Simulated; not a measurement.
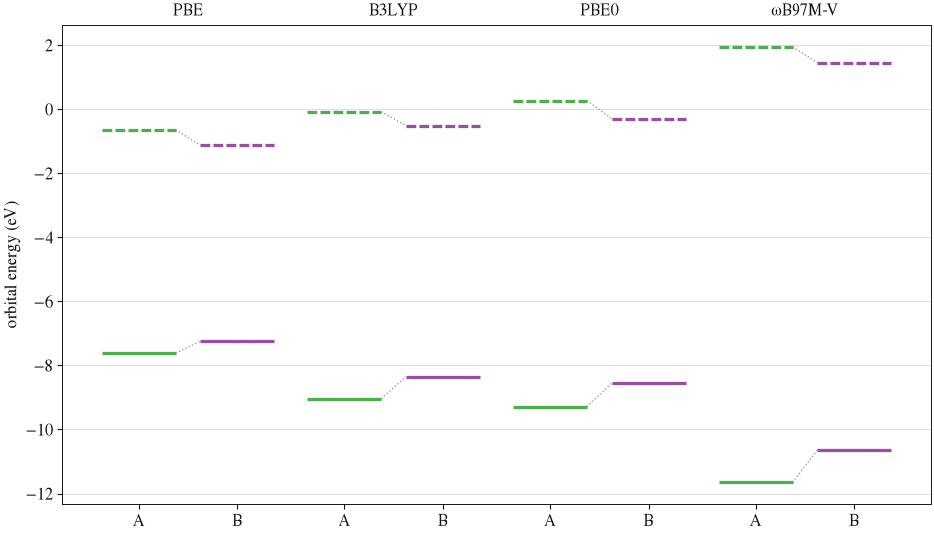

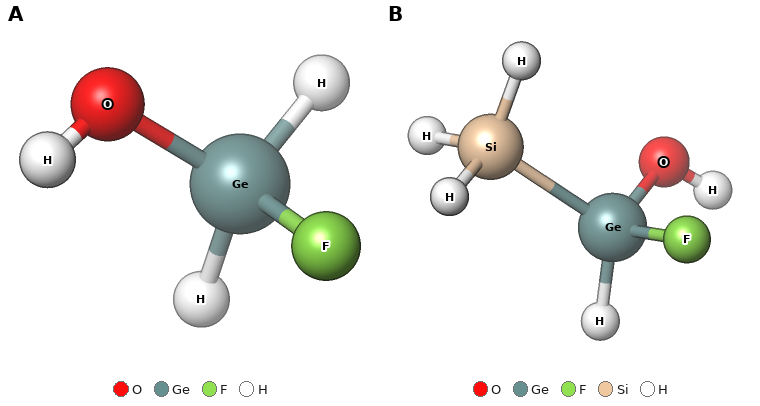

One change: A, GeH₃OF (SMILES [OH][GeH2][F]), becomes B, GeSiH₅OF (SMILES [OH][Ge@@H]([F])[SiH3]). H on Ge is replaced by SiH₃. HOMO (solid) and LUMO (dashed) computed in def2-TZVPP at PBE0-D4/def2-TZVP geometries, both minima by their frequencies, gas phase. Empty levels above zero depend strongly on the basis.

Question: What does the change do to HOMO and LUMO?

Answer: PBE: the HOMO rises by 0.37 eV, the LUMO falls by 0.48 eV, and the separation goes from 6.97 to 6.12 eV. B3LYP: the HOMO rises by 0.68 eV, the LUMO falls by 0.43 eV, and the separation goes from 8.96 to 7.84 eV. PBE0: the HOMO rises by 0.73 eV, the LUMO falls by 0.57 eV, and the separation goes from 9.56 to 8.26 eV. ωB97M-V: the HOMO rises by 1.01 eV, the LUMO falls by 0.49 eV, and the separation goes from 13.60 to 12.10 eV.

Question: Do the functionals agree on the effect?

Answer: They agree on the direction for both levels; the HOMO shift lies between 0.37 and 1.01 eV and the LUMO shift between −0.57 and −0.43 eV, while the separations themselves differ by up to 6.6 eV between functionals.
